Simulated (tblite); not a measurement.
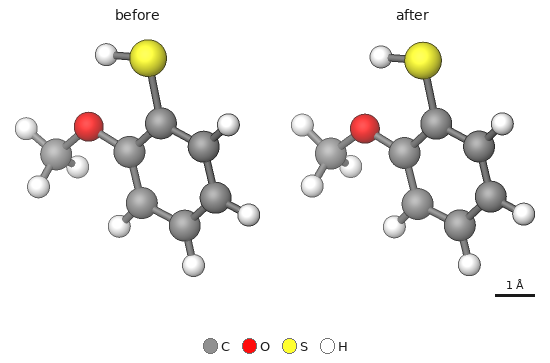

The structure of C₇H₈OS (charge +1, multiplicity 2) before (left) and after (right) a relaxation, at one scale.

Style: ball-and-stick. Shown at a tilt.

The calculation used GFN2-xTB geometry optimisation, gas phase in tblite. 

### What changed between the two?

The atom that moves furthest after the best rigid fit is an H atom (0.12 Å). Largest moves by element: H 0.12 Å, S 0.07 Å, O 0.06 Å, C 0.03 Å. Some distances before and after: C–S 1.782 → 1.726 Å, C–O 1.357 → 1.326 Å, C–C 1.399 → 1.372 Å, C–C 1.417 → 1.438 Å. Among the angles between lasting bonds that change: C–O–C 117.4° → 121.2°, C–C–H 117.3° → 119.7°, O–C–H 107.9° → 105.7°. Over 24 geometry steps the energy falls by 0.120 eV.

Time and hardware: the GFN2-xTB geometry optimisation behind this (17 atoms in its input) took 0.19 s of wall time on one thread of Arm Neoverse V1, with a peak memory of 0.18 GiB. The host was shared, so the time is rough.
